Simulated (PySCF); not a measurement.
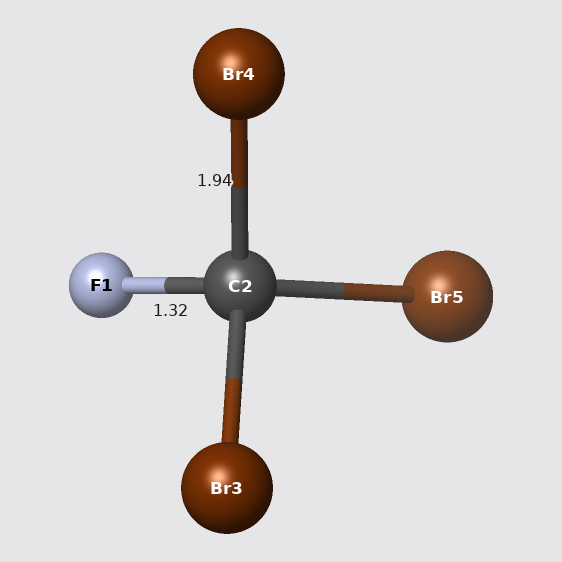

Bond lengths are marked in Å; every bond is drawn as one stick. Computed geometry: PBE0-D3(BJ)/def2-SVP optimisation. No frequency run is at hand to confirm it as a minimum.

**Which of the marked bonds are single, double, triple or aromatic?**

F1–C2 single; C2–Br4 single.

**Give the structure as SMILES.**

FC(Br)(Br)Br

Run time: the PBE0-D3(BJ)/def2-SVP geometry optimisation behind this (5 atoms in its input) needed 86 s on one thread (processor not recorded).
